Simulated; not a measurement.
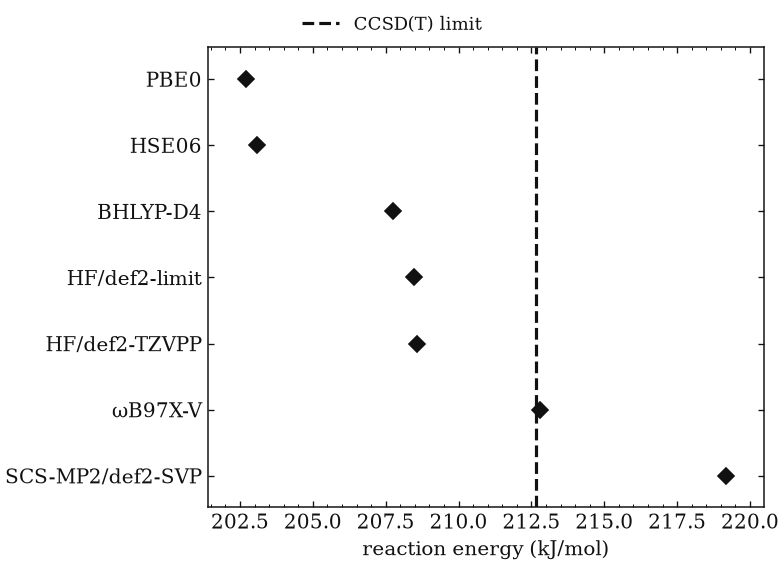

Electronic reaction energy of CH₄F₂GeO ([CH3][Ge]([OH])([F])[F]) → CH₃F (CF) + GeHOF ([OH][Ge][F]) [singlet] (SMILES in brackets) at several levels (functionals in def2-TZVPP unless a basis is named), isolated molecules at PBE0-D4 triple-zeta geometries, minima by their frequencies, no zero-point or thermal terms. The line is frozen-core CCSD(T) at the basis limit (MP2 extrapolated from triple and quadruple zeta, plus CCSD(T) less MP2 in a smaller set). No dispersion term is added to PBE0 and HSE06. The distance of SCS-MP2/def2-SVP to the limit includes basis error. The limit lies 13.0 kJ/mol from CCSD(T)/def2-TZVPP, so the line itself is uncertain by a part of that.

Question: What do zero-point energy and temperature add?

Answer: Zero-point change −1.5 kJ/mol; at 298.15 K and 1 bar the CCSD(T) limit plus thermal terms gives an enthalpy of reaction of 211.7 and a free energy of 168.1 kJ/mol (harmonic PBE0-D4 modes, ideal gas).

Question: Give the values.

Answer:
| level | kJ/mol | less CCSD(T) limit |
| --- | --- | --- |
| PBE0 | 202.7 | −9.9 |
| HSE06 | 203.1 | −9.6 |
| BHLYP-D4 | 207.8 | −4.9 |
| HF/def2-limit | 208.5 | −4.2 |
| HF/def2-TZVPP | 208.6 | −4.1 |
| ωB97X-V | 212.8 | 0.2 |
| SCS-MP2/def2-SVP | 219.2 | 6.5 |
| CCSD(T) limit | 212.6 | 0.0 |

Caveats: no scalar relativity up to krypton; outer-core shells are correlated without core-valence functions, which makes the correlated values less sure.
